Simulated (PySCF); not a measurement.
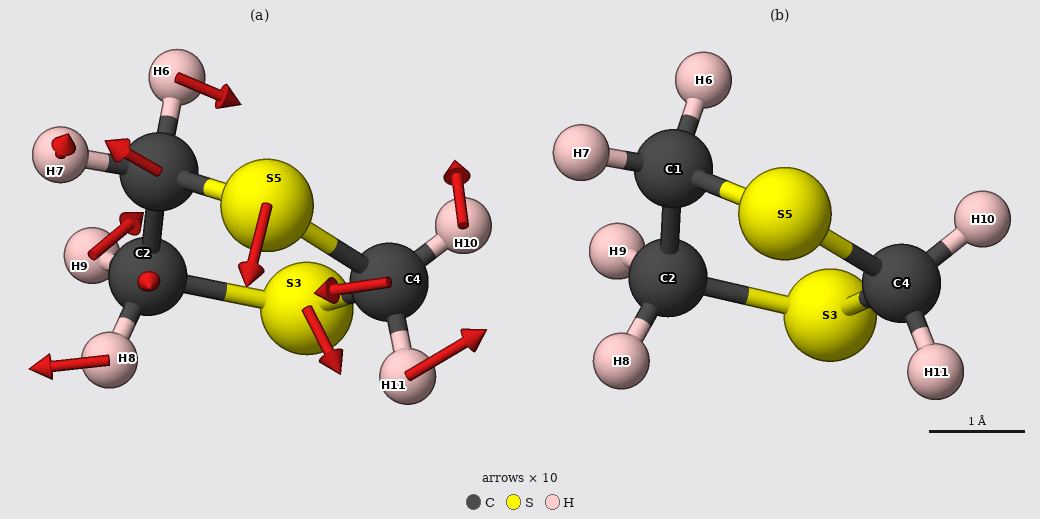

The structure of C3H6S2 before (left) and after (right) a relaxation, at one scale. The red arrows give the displacements, 10 times their true length.

Style: ball-and-stick. Shown from a free direction.

The start comes from MMFF94s. Its atoms were then displaced at random by about 0.03 Å.

Level of theory: PySCF, PBE0-D3(BJ)/def2-SVP geometry optimisation, gas phase. 

### What changed between the two?

The largest moves after the best rigid fit, 0.10 Å, are those of S5 and H11. Largest moves by element: S 0.10 Å, H 0.10 Å, C 0.10 Å. Among the contacts that change: S3–C4 1.939 → 1.828 Å, C4–H10 0.994 → 1.100 Å, C1–H7 1.166 → 1.101 Å, C1–S5 1.752 → 1.813 Å. Among the angles between lasting bonds that change: H6–C1–H7 100.6° → 108.8°, H10–C4–H11 117.3° → 109.0°, S3–C4–S5 104.2° → 110.6°. The energy falls by 0.708 eV in 7 geometry steps.

Time and hardware: the PBE0-D3(BJ)/def2-SVP geometry optimisation behind this (11 atoms in its input) took 27 s on one thread of Arm Neoverse V2, with a peak memory of 0.45 GiB. The host was shared with other jobs, which can slow a run.
